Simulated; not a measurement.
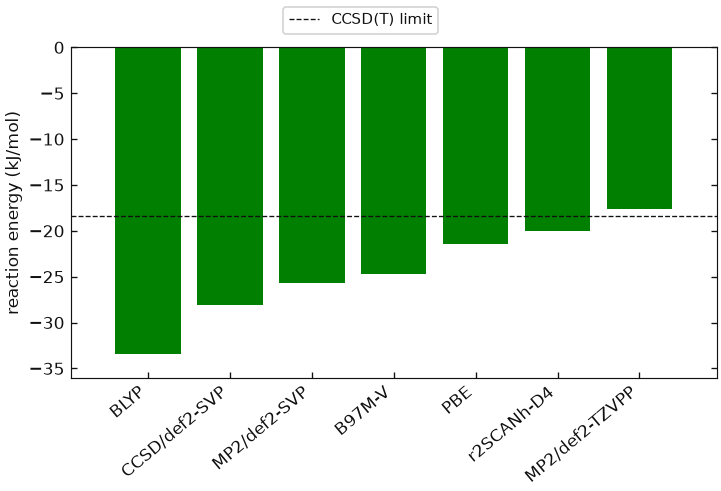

Electronic reaction energy of C₂H₅AlBrCl (C[CH2][Al]([Cl])[Br]) + HF (F) → C₂H₅AlBrF (C[CH2][Al]([F])[Br]) + HCl (Cl) (SMILES in brackets) at several levels (functionals in def2-TZVPP unless a basis is named), isolated molecules at PBE0-D4 triple-zeta geometries, minima by their frequencies, no zero-point or thermal terms. The line is frozen-core CCSD(T) at the basis limit (MP2 extrapolated from triple and quadruple zeta, plus CCSD(T) less MP2 in a smaller set). No dispersion term is added to BLYP and PBE. The distance of CCSD/def2-SVP, MP2/def2-SVP and MP2/def2-TZVPP to the limit includes basis error.

Question: What do zero-point energy and temperature add?

Answer: Zero-point change −4.4 kJ/mol; at 298.15 K and 1 bar the CCSD(T) limit plus thermal terms gives an enthalpy of reaction of −23.6 and a free energy of −23.9 kJ/mol (harmonic PBE0-D4 modes, ideal gas).

Question: What range do the values span, the line included?

Answer: From −33.4 kJ/mol (BLYP) to −17.6 kJ/mol (MP2/def2-TZVPP).

Note: no scalar relativity up to krypton; outer-core shells are correlated without core-valence functions, which makes the correlated values less sure; one conformer of each flexible molecule.
